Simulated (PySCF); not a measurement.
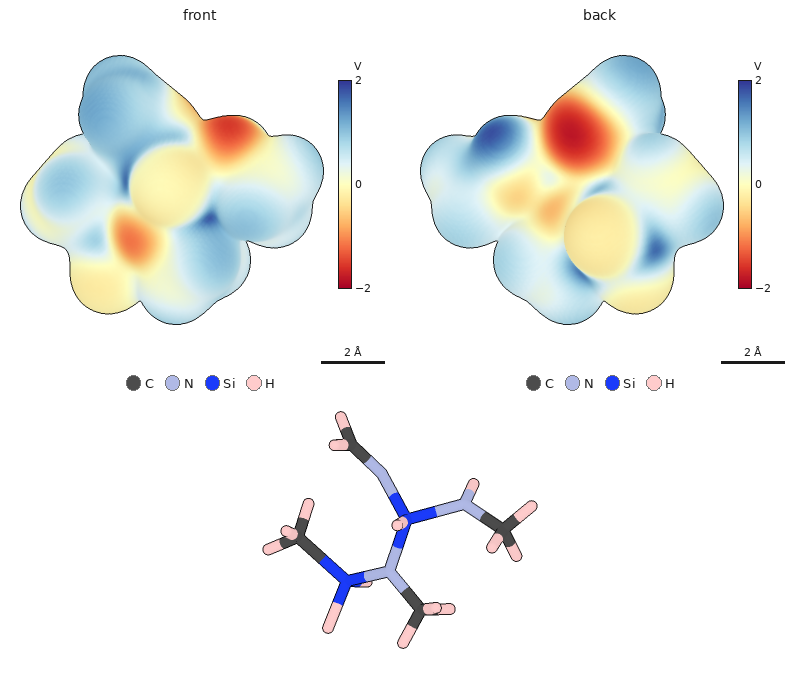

The picture shows: C4H15N3Si2. The electrostatic potential painted on the density surface at 0.004 e/bohr³, seen from the front and from behind; the colour scale runs from red (negative) to blue (positive). The bare structure is drawn below in the same view.

Geometry: GFN2-xTB.

All numbers below come from PBE0/pcSseg-1, SCF density, gas phase, non-relativistic in PySCF 2.14.0.

```csv
atom,x (Å),y (Å),z (Å)
C,0.9630,2.7303,-0.7813
N,0.8400,1.5070,-0.9660
Si,0.8375,0.2039,0.1701
N,2.1256,-0.7323,-0.4752
C,2.6095,-1.9746,0.0661
N,-0.7546,-0.5118,0.1943
C,-0.7622,-1.8904,0.6428
Si,-2.2410,0.0428,-0.5064
C,-2.3130,1.9252,-0.6510
H,0.9685,3.4026,-1.6373
H,1.0690,3.2119,0.1957
H,1.1881,0.4759,1.5718
H,2.3092,-0.6484,-1.4632
H,3.6734,-2.0952,-0.1519
H,2.4805,-1.9638,1.1458
H,2.0764,-2.8461,-0.3316
H,-0.5366,-2.5772,-0.1776
H,-1.7399,-2.1557,1.0421
H,-0.0184,-2.0383,1.4235
H,-3.3002,-0.4161,0.4122
H,-2.4774,-0.5661,-1.8291
H,-1.9739,2.4140,0.2561
H,-1.7008,2.2823,-1.4703
H,-3.3345,2.2398,-0.8383
```

Q: Which sites attract a positive test charge, and which a negative one?

A: A positive charge is drawn to the negative regions and a negative charge to the positive ones. The most negative region (about −1.7 V) lies over N2, the most positive (about +1.7 V) over Si3, Si8 and H13. N2 is a likely acceptor of a hydrogen bond.

Q: What dipole moment does the calculation give?

A: Its dipole moment is 0.82 D.

The PBE0/pcSseg-1 NMR shielding run behind this (24 atoms in its input) took 2.2 min of wall time on one thread of Arm Neoverse N1, with a peak memory of 1.1 GiB. The host was shared, so the time is rough.
